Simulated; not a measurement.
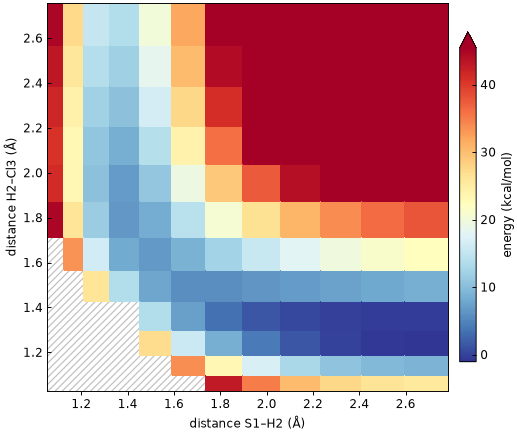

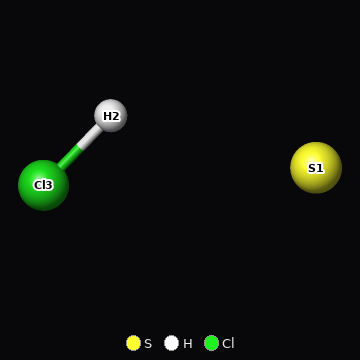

Energy landscape of the system S + HCl, spin multiplicity 3. First axis: distance S1–H2. Second axis: distance H2–Cl3. Nothing is relaxed (the angle S1–H2–Cl3 is fixed at 120 degrees). Grid: 12 × 12 points. At 22 points there is no value. Energies: kcal/mol, counted from S far from the relaxed HCl (each part in its own basis). In part of the range the unrestricted reference is strongly spin-contaminated. Method: UKS PBE0-D4/aug-cc-pVTZ.

Drawn: one coloured cell a grid point, one colour for all values above the top of the scale, hatched blanks where no value was computed. The second picture is the structure at the lowest point.

Q: Summarise what can be read from the map.

A: The lowest grid point is at distance S1–H2 = 2.688 Å, distance H2–Cl3 = 1.238 Å, −1.1 kcal/mol from S far from the relaxed HCl (each part in its own basis). It lies in a valley that leaves the map towards separated partners. Some other grid points that lie below all their computed neighbours, which need not make them true minima: distance S1–H2 = 1.384 Å, distance H2–Cl3 = 1.792 Å (7 kcal/mol higher). The highest grid point, distance S1–H2 = 2.688 Å, distance H2–Cl3 = 2.664 Å, lies 94 kcal/mol above the lowest.

Time for the 122 points that were run: 49 min on 1 thread of Arm Neoverse N1, with other jobs on the host.
